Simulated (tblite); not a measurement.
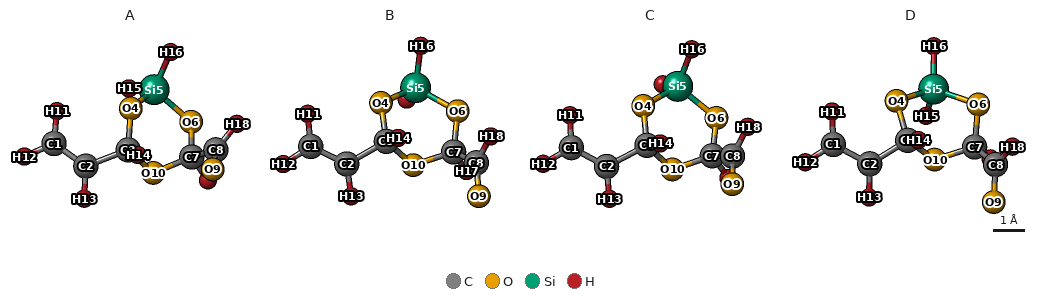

4 geometries from one relaxation of C5H8O4Si, in shuffled order. The picture is a ball-and-stick view, seen at a tilt.

Theory: GFN2-xTB geometry optimisation, gas phase (tblite). 

Order the frames from highest to lowest energy.

D, B, C, A. They are steps 0, 17, 60, 111, at +1.212 eV, +0.148 eV, +0.029 eV relative to the last. Over 111 geometry steps the energy falls by 1.212 eV. O9 moves most after the best rigid fit: 1.34 Å. By element the largest moves are O 1.34 Å, H 1.23 Å, C 0.49 Å, Si 0.20 Å. Among the contacts that change: Si5–O10 2.436 → 2.822 Å, O4–Si5 1.733 → 1.630 Å, Si5–O6 1.741 → 1.647 Å, C7–C8 1.470 → 1.526 Å. Among the angles between lasting bonds that change: C3–O4–Si5 103.4° → 122.4°, Si5–O6–C7 103.6° → 116.0°, C7–C8–H18 124.0° → 111.8°. Groups turn about Si5–O6 by about 70°, O6–C7 by about 60°, C3–O10 by about 30°.

Cost: the GFN2-xTB geometry optimisation behind this (18 atoms in its input) took 1.6 s of wall time on one thread of Arm Neoverse N1, with a peak memory of 0.18 GiB. The host was shared, so the time is rough.
